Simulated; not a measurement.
Geometry relaxation of AlH2O2 (charge −1)

The run: geometry relaxation of AlH2O2, charge −1, SMILES [O-][AlH][OH]. Method and program: RKS B3LYP/def2-SVP.

It belongs to a series of runs on one base structure; here: end point B relaxed.

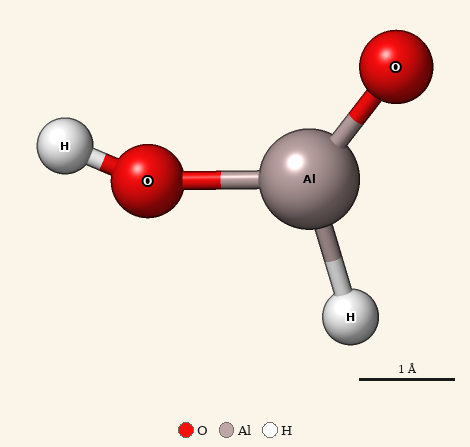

Figure 1. The starting structure (ball-and-stick view, seen at a tilt). Sticks mark near contacts.

### Results in brief

```tsv
quantity	value
outcome	converged
total energy	−10721.2189 eV
mean-field energy	−10721.2189 eV
largest force (length of the vector) at the end	0.004 eV/Å
hardware	1 thread of Intel Xeon (Granite Rapids), 128 GiB of memory available, shared host
wall time	7 s
peak memory	0.13 GiB
```

### Input
```yaml
crystal:
  periodic: [false, false, false]
  atoms:
    - { symbol: O, position_ang: [-1.195, -1.18082, 1.27499] }
    - { symbol: Al, position_ang: [-0.45522, -0.38487, 0.10334] }
    - { symbol: O, position_ang: [0.88481, 0.67847, 0.21331] }
    - { symbol: H, position_ang: [-0.7757, -0.37927, -1.45678] }
    - { symbol: H, position_ang: [1.56598, 1.15177, 0.67124] }
total_charge: -1
basis:
  gaussian: { orbitals: def2-SVP }
hamiltonian:
  xc: b3lyp
relax:
  f_tol: 0.015
  max_steps: 40
output:
  orbitals: {}
```

Command:
```bash
dft run input.yaml --threads 1 --pin off --max-ram 2048MiB --backend cpu --events-out ev --progress --plain --runs-dir out
```

### Log
```
The last accepted step is kept in [file] (removed where the run ends without a failure and the disk answers)
Engine: dft, x86_64-unknown-linux-gnu
Functional definition: B3LYP
  parameter a0 = 0.2
  parameter ax = 0.72
  parameter ac = 0.81
  exchange = (1 - a0 - ax)*slater_x + ax*b88_x + a0*exact_x
  correlation = (1 - ac)*vwn_rpa_c + ac*lyp_c
554 factors; integrals over basis functions are off by at most 3.7e-4 eV
mean field evaluation 1: about -10717.5463 eV, gradient 4.0e1 eV
mean field evaluation 2: about -10678.7425 eV, gradient 1.3e2 eV
mean field evaluation 4: about -10720.7474 eV, gradient 9.3e0 eV
mean field evaluation 8: about -10720.8939 eV, gradient 5.5e-2 eV
mean field -10720.89392725 eV, -393.9855849436 hartree, gradient 6.4e-5 eV, S^2 0.000000; 0 other end points of the search recorded, 0 dependent functions left out
the calculation of the forces begins
reference -10720.89414728 eV, -393.9855930295 hartree; 16, 16 occupied and 40, 40 virtual orbitals, 554 factors
relax step   1: F+E_penalty+E_count = -10720.89392725 eV  Δ(F+E_penalty+E_count) = +0.000e0 eV  max|allowed force component| = 1.353e0 eV/Å  Δτ_max = 0.0000 Å  (23 SCF iters, accepted)
these checks for a lower state are left out or cut short: starts, cluster_reference, orbital_swaps, neighbouring_geometries, increment
554 factors; integrals over basis functions are off by at most 3.9e-4 eV
mean field evaluation 16: about -10720.9572 eV, gradient 2.7e-2 eV
mean field -10720.95720375 eV, -393.9879103121 hartree, gradient 2.0e-5 eV, S^2 0.000000; 0 other end points of the search recorded, 0 dependent functions left out
the calculation of the forces begins
reference -10720.95742401 eV, -393.9879184063 hartree; 16, 16 occupied and 40, 40 virtual orbitals, 554 factors
relax step   2: F+E_penalty+E_count = -10720.95720375 eV  Δ(F+E_penalty+E_count) = -6.328e-2 eV  max|allowed force component| = 6.513e-1 eV/Å  Δτ_max = 0.0446 Å  (24 SCF iters, accepted)
these checks for a lower state are left out or cut short: starts, cluster_reference, orbital_swaps, neighbouring_geometries, increment
554 factors; integrals over basis functions are off by at most 4.2e-4 eV
mean field -10721.02156791 eV, -393.9902756514 hartree, gradient 8.4e-5 eV, S^2 0.000000; 0 other end points of the search recorded, 0 dependent functions left out
the calculation of the forces begins
reference -10721.02178759 eV, -393.9902837244 hartree; 16, 16 occupied and 40, 40 virtual orbitals, 554 factors
relax step   3: F+E_penalty+E_count = -10721.02156791 eV  Δ(F+E_penalty+E_count) = -6.436e-2 eV  max|allowed force component| = 4.648e-1 eV/Å  Δτ_max = 0.0579 Å  (25 SCF iters, accepted)
these checks for a lower state are left out or cut short: starts, cluster_reference, orbital_swaps, neighbouring_geometries, increment
554 factors; integrals over basis functions are off by at most 4.7e-4 eV
mean field -10721.15708114 eV, -393.9952556708 hartree, gradient 2.1e-5 eV, S^2 0.000000; 0 other end points of the search recorded, 0 dependent functions left out
the calculation of the forces begins
reference -10721.15729895 eV, -393.9952636750 hartree; 16, 16 occupied and 40, 40 virtual orbitals, 554 factors
relax step   4: F+E_penalty+E_count = -10721.15708114 eV  Δ(F+E_penalty+E_count) = -1.355e-1 eV  max|allowed force component| = 8.302e-1 eV/Å  Δτ_max = 0.1975 Å  (29 SCF iters, accepted)
these checks for a lower state are left out or cut short: starts, cluster_reference, orbital_swaps, neighbouring_geometries, increment
554 factors; integrals over basis functions are off by at most 4.8e-4 eV
mean field evaluation 32: about -10721.1548 eV, gradient 7.3e-2 eV
mean field -10721.15481370 eV, -393.9951723437 hartree, gradient 6.1e-5 eV, S^2 0.000000; 0 other end points of the search recorded, 0 dependent functions left out
the calculation of the forces begins
reference -10721.15503108 eV, -393.9951803324 hartree; 16, 16 occupied and 40, 40 virtual orbitals, 554 factors
relax step   5: F+E_penalty+E_count = -10721.15481370 eV  Δ(F+E_penalty+E_count) = +2.267e-3 eV  max|allowed force component| = 2.066e0 eV/Å  Δτ_max = 0.0645 Å  (25 SCF iters, rejected (line search))
these checks for a lower state are left out or cut short: starts, cluster_reference, orbital_swaps, neighbouring_geometries, increment
554 factors; integrals over basis functions are off by at most 4.8e-4 eV
mean field -10721.18900339 eV, -393.9964287915 hartree, gradient 2.3e-5 eV, S^2 0.000000; 0 other end points of the search recorded, 0 dependent functions left out
the calculation of the forces begins
reference -10721.18922060 eV, -393.9964367741 hartree; 16, 16 occupied and 40, 40 virtual orbitals, 554 factors
relax step   6: F+E_penalty+E_count = -10721.18900339 eV  Δ(F+E_penalty+E_count) = -3.192e-2 eV  max|allowed force component| = 2.010e-1 eV/Å  Δτ_max = 0.0314 Å  (24 SCF iters, accepted)
these checks for a lower state are left out or cut short: starts, cluster_reference, orbital_swaps, neighbouring_geometries, increment
554 factors; integrals over basis functions are off by at most 4.8e-4 eV
mean field -10721.20821761 eV, -393.9971349014 hartree, gradient 3.1e-5 eV, S^2 0.000000; 0 other end points of the search recorded, 0 dependent functions left out
the calculation of the forces begins
reference -10721.20843515 eV, -393.9971428957 hartree; 16, 16 occupied and 40, 40 virtual orbitals, 554 factors
relax step   7: F+E_penalty+E_count = -10721.20821761 eV  Δ(F+E_penalty+E_count) = -1.921e-2 eV  max|allowed force component| = 2.917e-1 eV/Å  Δτ_max = 0.0807 Å  (24 SCF iters, accepted)
these checks for a lower state are left out or cut short: starts, cluster_reference, orbital_swaps, neighbouring_geometries, increment
554 factors; integrals over basis functions are off by at most 4.9e-4 eV
mean field -10721.21784544 eV, -393.9974887176 hartree, gradient 3.3e-5 eV, S^2 0.000000; 0 other end points of the search recorded, 0 dependent functions left out
the calculation of the forces begins
reference -10721.21806222 eV, -393.9974966838 hartree; 16, 16 occupied and 40, 40 virtual orbitals, 554 factors
relax step   8: F+E_penalty+E_count = -10721.21784544 eV  Δ(F+E_penalty+E_count) = -9.628e-3 eV  max|allowed force component| = 8.848e-2 eV/Å  Δτ_max = 0.0517 Å  (24 SCF iters, accepted)
these checks for a lower state are left out or cut short: starts, cluster_reference, orbital_swaps, neighbouring_geometries, increment
554 factors; integrals over basis functions are off by at most 4.8e-4 eV
mean field -10721.21849546 eV, -393.9975126054 hartree, gradient 2.3e-5 eV, S^2 0.000000; 0 other end points of the search recorded, 0 dependent functions left out
the calculation of the forces begins
reference -10721.21871199 eV, -393.9975205624 hartree; 16, 16 occupied and 40, 40 virtual orbitals, 554 factors
relax step   9: F+E_penalty+E_count = -10721.21849546 eV  Δ(F+E_penalty+E_count) = -6.500e-4 eV  max|allowed force component| = 4.744e-2 eV/Å  Δτ_max = 0.0190 Å  (24 SCF iters, accepted)
these checks for a lower state are left out or cut short: starts, cluster_reference, orbital_swaps, neighbouring_geometries, increment
554 factors; integrals over basis functions are off by at most 4.8e-4 eV
mean field -10721.21866780 eV, -393.9975189385 hartree, gradient 1.8e-5 eV, S^2 0.000000; 0 other end points of the search recorded, 0 dependent functions left out
the calculation of the forces begins
reference -10721.21888441 eV, -393.9975268989 hartree; 16, 16 occupied and 40, 40 virtual orbitals, 554 factors
relax step  10: F+E_penalty+E_count = -10721.21866780 eV  Δ(F+E_penalty+E_count) = -1.723e-4 eV  max|allowed force component| = 3.760e-3 eV/Å  Δτ_max = 0.0056 Å  (22 SCF iters, accepted)
554 factors; integrals over basis functions are off by at most 4.8e-4 eV
mean field evaluation 64: about -10677.9455 eV, gradient 1.3e2 eV
```

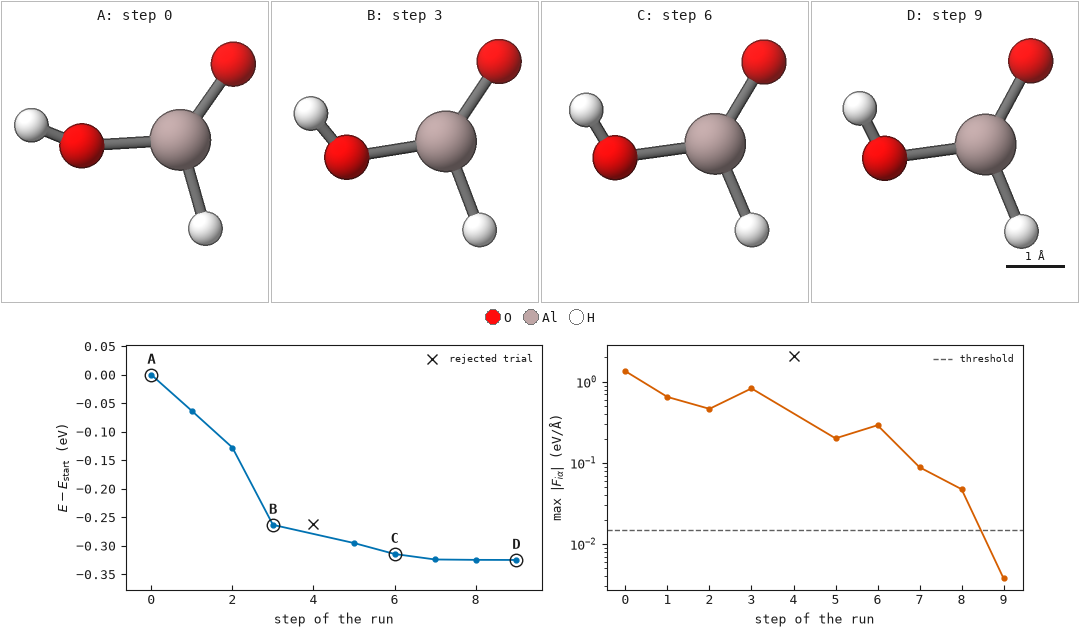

Figure 2. Frames of the relaxation (ball-and-stick view, seen on its broad side) above the curves, on which the letters mark them (the first geometry is step 0 here and step 1 in the log).

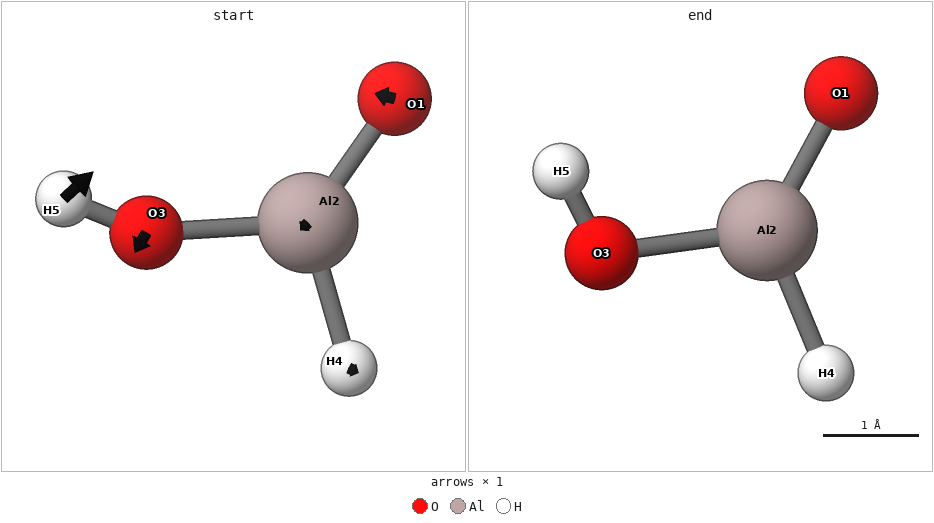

Figure 3. Before (left) and after (right) the relaxation, at one scale (ball-and-stick view, seen on its broad side). The black arrows give the displacements, at true length. After 9 geometry steps the energy has fallen by 0.325 eV. Largest force component: 1.4 eV/Å at the start, 0.0038 eV/Å at the end. The line search rejected the trial step at point 4 (counted from 0) and went back. The atom that moves furthest after the best rigid fit is H5 (0.43 Å). Largest moves by element: H 0.43 Å, O 0.25 Å, Al 0.11 Å. Among the contacts that change: Al2–O3 1.714 → 1.770 Å, O1–Al2 1.598 → 1.643 Å, Al2–H4 1.593 → 1.626 Å, O3–H5 0.947 → 0.966 Å. Among the angles that change: Al2–O3–H5 154.5° → 109.0°, O1–Al2–O3 128.6° → 126.2°, O3–Al2–H4 102.6° → 104.9°. (Atoms are counted from 1 in the order of the input.)

```
mean field -10721.21866780 eV, -393.9975189385 hartree, gradient 1.8e-5 eV, S^2 0.000000; 1 other end points of the search recorded, 0 dependent functions left out
the calculation of the forces begins
reference -10721.21888441 eV, -393.9975268989 hartree; 16, 16 occupied and 40, 40 virtual orbitals, 554 factors
Total energy: -10721.21888441 eV, -393.9975268989 hartree
Atom 0 at    -1.023225    -1.056650     1.360047 Å, force    -0.000255     0.000370     0.000138 eV/Å
Atom 1 at    -0.390447    -0.320677     0.034762 Å, force     0.000504    -0.000742    -0.002935 eV/Å
Atom 2 at     0.984728     0.793545     0.014051 Å, force     0.000409    -0.000016     0.003656 eV/Å
Atom 3 at    -0.858834    -0.436359    -1.518264 Å, force     0.000778     0.000741     0.002900 eV/Å
Atom 4 at     1.312648     0.905421     0.915504 Å, force    -0.001436    -0.000354    -0.003760 eV/Å
Dipole moment:     0.497712     0.405519    -0.019329 e Å
```

### Trajectory as extended XYZ (Å, eV, eV/Å), 10 frames, from step=1 to step=10
```
5
Properties=species:S:1:pos:R:3:forces:R:3 step=1 energy=-10720.89393
O    -1.1950   -1.1808    1.2750   -0.9328  -0.9824   1.3527
Al   -0.4552   -0.3849    0.1033    0.6618   0.6686  -0.7910
O     0.8848    0.6785    0.2133    0.4391   0.4561  -0.6020
H    -0.7757   -0.3793   -1.4568   -0.1800  -0.0753  -0.4138
H     1.5660    1.1518    0.6712    0.0120  -0.0669   0.4541
5
Properties=species:S:1:pos:R:3:forces:R:3 step=2 energy=-10720.95720
O    -1.1971   -1.1842    1.2848   -0.4426  -0.4675   0.6513
Al   -0.4462   -0.3766    0.0979    0.2461   0.2581  -0.3532
O     0.9014    0.6931    0.2065    0.3503   0.3861  -0.6100
H    -0.8057   -0.3990   -1.4833   -0.0255  -0.0092  -0.0661
H     1.5724    1.1520    0.7002   -0.1284  -0.1675   0.3780
5
Properties=species:S:1:pos:R:3:forces:R:3 step=3 energy=-10721.02157
O    -1.1920   -1.1841    1.3094    0.1988   0.2073  -0.2800
Al   -0.4353   -0.3664    0.0875   -0.2586  -0.2678   0.3603
O     0.9235    0.7180    0.1649    0.4363   0.4205  -0.4035
H    -0.8314   -0.4153   -1.5092    0.0883   0.0364   0.2017
H     1.5601    1.1331    0.7535   -0.4648  -0.3963   0.1216
5
Properties=species:S:1:pos:R:3:forces:R:3 step=4 energy=-10721.15708
O    -1.1385   -1.1444    1.3297    0.4228   0.3962  -0.3214
Al   -0.3962   -0.3343    0.0865   -0.6875  -0.5844   0.1696
O     0.9569    0.7678    0.0295    0.8302   0.5496   0.7194
H    -0.8318   -0.4191   -1.4896    0.0230   0.0051   0.0795
H     1.4345    1.0152    0.8501   -0.5885  -0.3665  -0.6471
5
Properties=species:S:1:pos:R:3:forces:R:3 step=5 energy=-10721.15481 accepted=F
O    -1.0991   -1.1131    1.3320    0.2222   0.2101  -0.1681
Al   -0.3992   -0.3305    0.0576    0.0766  -0.0001   0.3286
O     0.9843    0.7901    0.0463   -1.1692  -0.5839  -2.0661
H    -0.8480   -0.4337   -1.4892    0.0061   0.0319  -0.1419
H     1.3869    0.9726    0.8594    0.8642   0.3419   2.0475
5
Properties=species:S:1:pos:R:3:forces:R:3 step=6 energy=-10721.18900
O    -1.1174   -1.1277    1.3325    0.1904   0.1586  -0.0324
Al   -0.4022   -0.3378    0.0770   -0.1243  -0.0936  -0.0302
O     0.9667    0.7762    0.0289    0.1463   0.1000   0.1046
H    -0.8339   -0.4206   -1.4905   -0.0114  -0.0095  -0.0012
H     1.4117    0.9952    0.8582   -0.2010  -0.1555  -0.0408
5
Properties=species:S:1:pos:R:3:forces:R:3 step=7 energy=-10721.20822
O    -1.0677   -1.0879    1.3320    0.1360   0.1165  -0.0180
Al   -0.3859   -0.3169    0.0470   -0.2917  -0.2702   0.1357
O     0.9791    0.7910    0.0257    0.1920   0.1570  -0.0240
H    -0.8632   -0.4458   -1.4962    0.0465   0.0592  -0.0956
H     1.3625    0.9448    0.8977   -0.0828  -0.0624   0.0019
5
Properties=species:S:1:pos:R:3:forces:R:3 step=8 energy=-10721.21784
O    -1.0303   -1.0612    1.3533   -0.0059  -0.0094   0.0307
Al   -0.3924   -0.3219    0.0333    0.0885   0.0613   0.0500
O     0.9867    0.7945    0.0187   -0.0618  -0.0436  -0.0374
H    -0.8634   -0.4408   -1.5144    0.0095   0.0159  -0.0444
H     1.3243    0.9147    0.9152   -0.0302  -0.0242   0.0011
5
Properties=species:S:1:pos:R:3:forces:R:3 step=9 energy=-10721.21849
O    -1.0229   -1.0566    1.3625    0.0120   0.0125  -0.0232
Al   -0.3901   -0.3212    0.0360   -0.0291  -0.0223   0.0089
O     0.9830    0.7931    0.0110    0.0314   0.0158   0.0474
H    -0.8546   -0.4330   -1.5171   -0.0167  -0.0126  -0.0092
H     1.3095    0.9030    0.9138    0.0025   0.0067  -0.0240
5
Properties=species:S:1:pos:R:3:forces:R:3 step=10 energy=-10721.21867
O    -1.0232   -1.0567    1.3600   -0.0003   0.0004   0.0001
Al   -0.3904   -0.3207    0.0348    0.0005  -0.0007  -0.0029
O     0.9847    0.7935    0.0141    0.0004   0.0000   0.0037
H    -0.8588   -0.4364   -1.5183    0.0008   0.0007   0.0029
H     1.3126    0.9054    0.9155   -0.0014  -0.0004  -0.0038
```

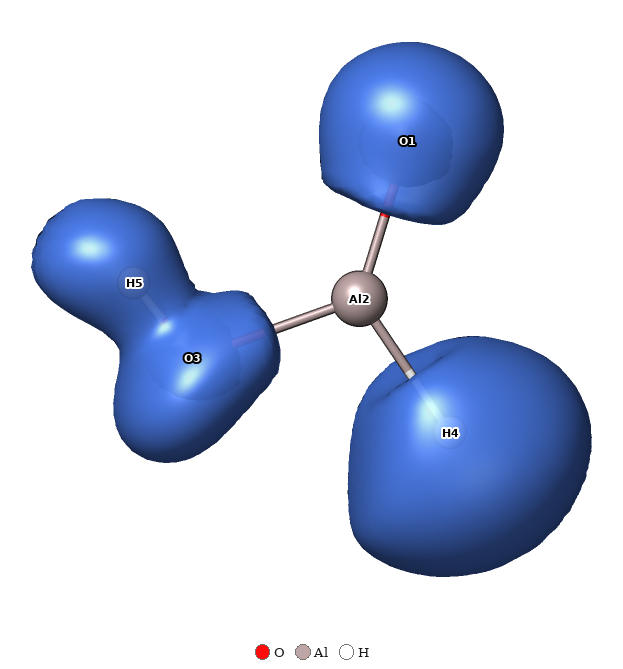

Figure 4. Isosurface of the ELF at 0.75 (blue), seen face on. Only the valence region is drawn (cores and ρ < 0.01 e/Å³ removed). Values along some short contacts: Al–O (1.64 Å): the ELF peaks at about 0.85 in the valence shell of O, 0.6 Å from its nucleus, and is about 0.35 at the midpoint. O–H (0.97 Å): the ELF climbs to about 1 towards the hydrogen, as it does in any bond to H (a covalent bond by its length).

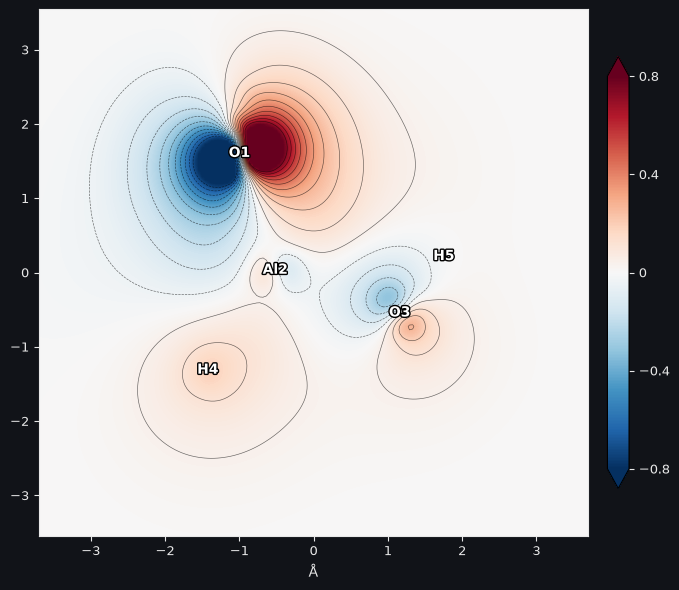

Figure 5. One frontier orbital on the molecular plane (values in Å⁻³ᐟ²; the overall sign is arbitrary). The HOMO, at −0.14 eV.

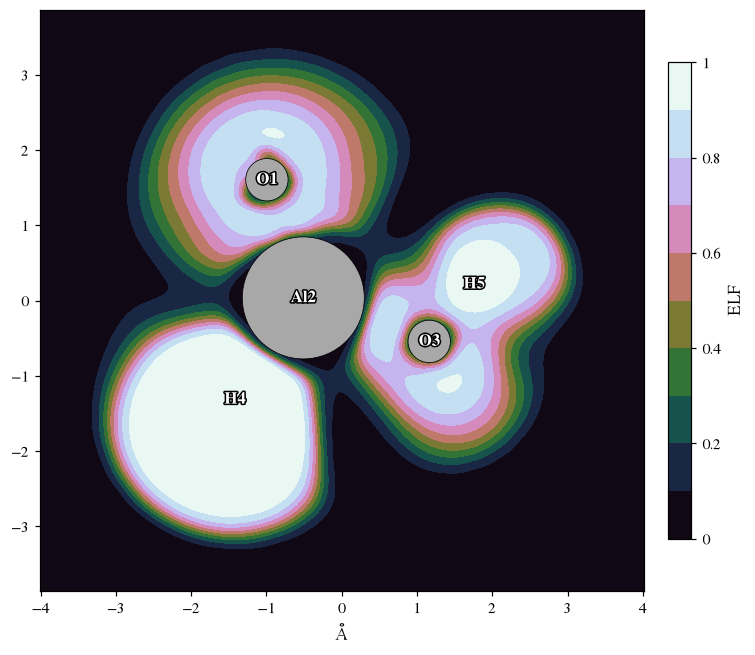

Figure 6. ELF on the molecular plane. Grey discs, where drawn, cover atomic cores. Atoms in the plane: O, Al and H. Al–O (1.64 Å): the ELF peaks at about 0.85 in the valence shell of O, 0.6 Å from its nucleus, and is about 0.35 at the midpoint. Al–O (1.77 Å): the ELF peaks at about 0.90 in the valence shell of O, 0.6 Å from its nucleus, and is about 0.45 at the midpoint. Al–H (1.63 Å): the ELF climbs to about 1 towards the hydrogen.
